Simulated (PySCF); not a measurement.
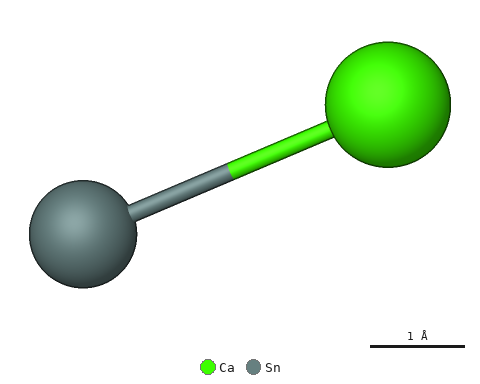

A diatomic species, drawn at its SCS-MP2/3-21G (ROHF) bond length. Charge +1, doublet. Singly occupied orbitals: π↑. Program: PySCF 2.14.0; non-relativistic.

Give the equilibrium distance, the harmonic wavenumber and the dissociation energy to ground-configuration atoms with CCSD/3-21G (ROHF); LDA/3-21G (UKS); MP2/3-21G (ROHF); PBE0/3-21G (UKS); SCS-MP2/3-21G (ROHF); r2SCAN/3-21G (UKS); revPBE/3-21G (UKS).

The species is CaSn(+).

| level | r_e (Å) | ω_e (cm⁻¹) | D_e (eV) |
| --- | --- | --- | --- |
| CCSD/3-21G (ROHF) | 3.655 | 117 | 0.91 |
| LDA/3-21G (UKS) | 3.435 | 140 | 1.52 |
| MP2/3-21G (ROHF) | 3.599 | 128 | 0.60 |
| PBE0/3-21G (UKS) | 3.514 | 131 | 1.13 |
| SCS-MP2/3-21G (ROHF) | 3.616 | 124 | 0.66 |
| r2SCAN/3-21G (UKS) | 3.526 | 128 | 1.04 |
| revPBE/3-21G (UKS) | 3.551 | 127 | 1.23 |

The run warned: occupation changed along the curve. The determinant isn't a pure spin state (⟨S²⟩ up to 0.94).
